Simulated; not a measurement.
# BCl2H2N (SMILES NB(Cl)Cl): what the fields show

| atom | x (Å) | y (Å) | z (Å) |
| --- | --- | --- | --- |
| N | 0.4795 | 0.5375 | 0.3532 |
| B | -0.3290 | -0.4005 | -0.2644 |
| Cl | -2.0382 | -0.0655 | -0.5250 |
| Cl | 0.3429 | -1.9391 | -0.7963 |
| H | 1.4583 | 0.3787 | 0.5173 |
| H | 0.1287 | 1.4250 | 0.6688 |

Geometry: PBE0-D4/def2-TZVP.

Computed with an electronic-structure code, isolated molecule in a Gaussian basis; Hartree-Fock.

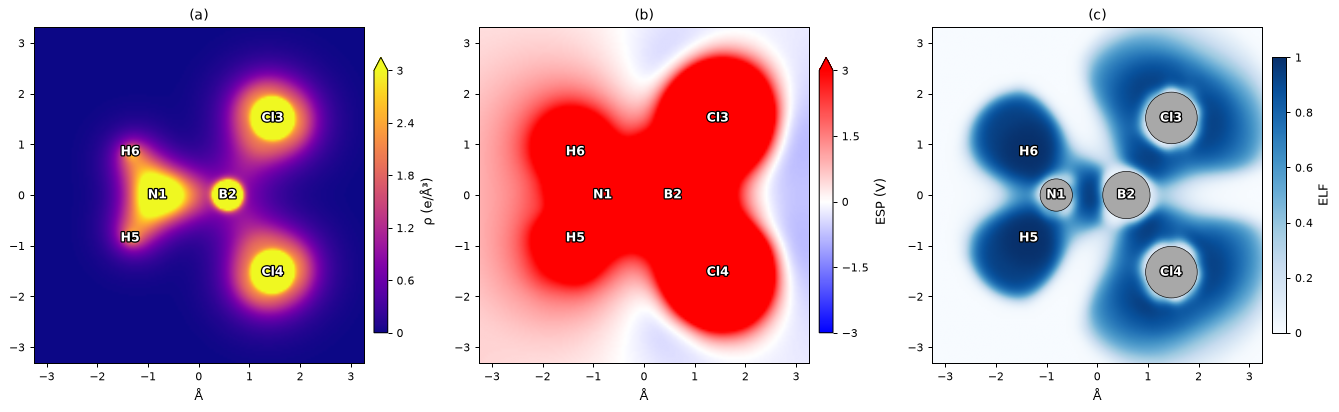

Figure 1. (a) total electron density; (b) electrostatic potential; (c) electron localisation function on the molecular plane. Grey discs cover the atomic cores in the ELF map.

Question: Read the bonding off the picture.

Answer: The plane passes through N, B, Cl and H nuclei. B–N (1.38 Å): the density is about 2.1 e/Å³ at the midpoint; the ELF peaks at about 0.95 between the atoms (a shared but strongly polarised pair). B–Cl (1.76 Å): ρ at the midpoint is about 1.4 e/Å³; the ELF peaks at about 0.95 between the atoms; a polar covalent bond. N–H (1.01 Å): ρ is about 2.9 e/Å³ halfway; the ELF climbs to about 1 towards the hydrogen, as it does in any bond to H (an ordinary covalent bond to hydrogen). The ELF also peaks beside Cl4 and Cl3, away from the bonds: lone-pair regions. In this plane, outside the dense part of the molecule, the potential is most negative (−0.8 V) near Cl3 and Cl4.

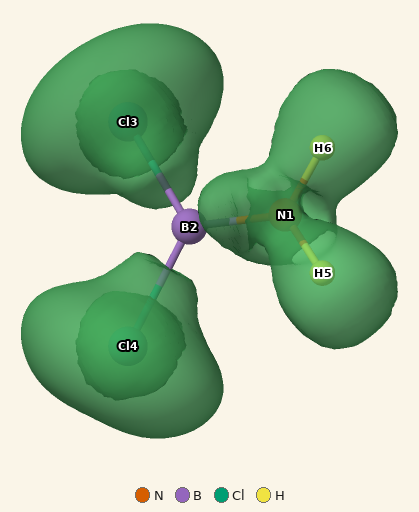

Figure 2. Isosurface of the electron localisation function at 0.75 (green), seen at a tilt. Only the valence region is drawn (cores and ρ < 0.01 e/Å³ removed).

Question: Where are the electrons localised?

Answer: The surface consists of two regions on Cl in which the atom's valence shell and bonds are merged and one joined region spread over several atoms (H, N), in which their bonds and any lone pairs are merged.

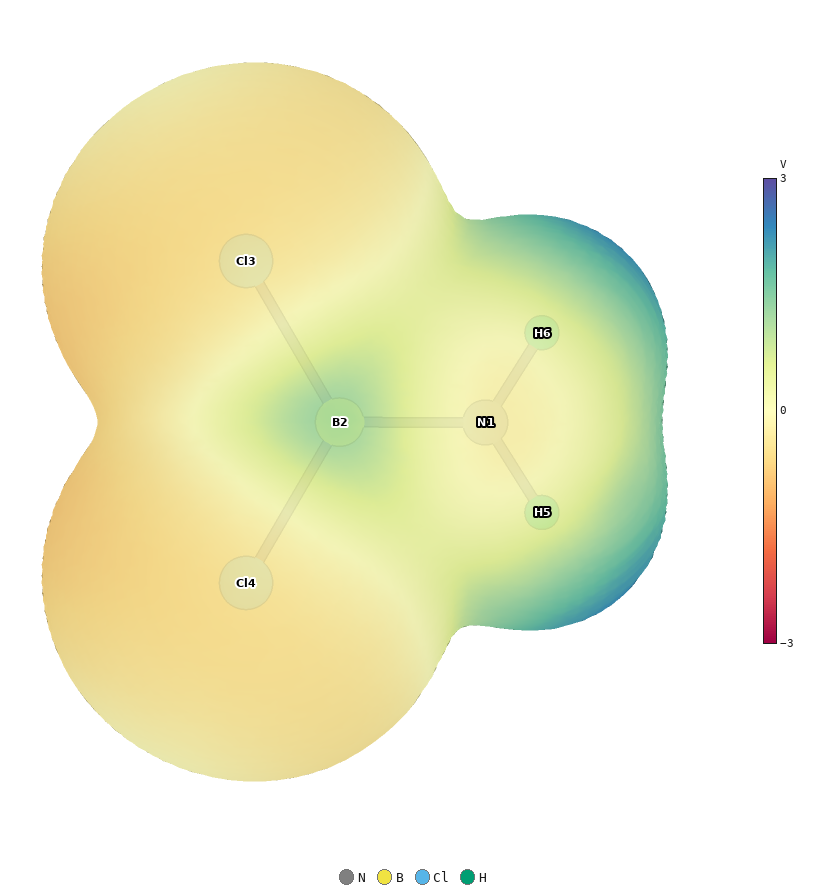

Figure 3. The electrostatic potential painted on the density surface at 0.002 e/bohr³, seen across its widest extent; red is negative and blue positive.

Question: Describe the electrostatic potential map.

Answer: The most negative region (about −0.8 V) lies over Cl3 and Cl4, the most positive (about +2.3 V) over H5 and H6.

Question: What dipole moment does the calculation give?

Answer: Its dipole moment is 2.95 D.

The run behind this (6 atoms in its input) took 2.7 s of wall time on one thread of Arm Neoverse V1. Command: `dft run job.yaml --threads 1 --pin off --max-ram 2610MiB --events-out events.jsonl --progress --plain --runs-dir runs`. The host was shared, so the time is rough. The program was a development build.
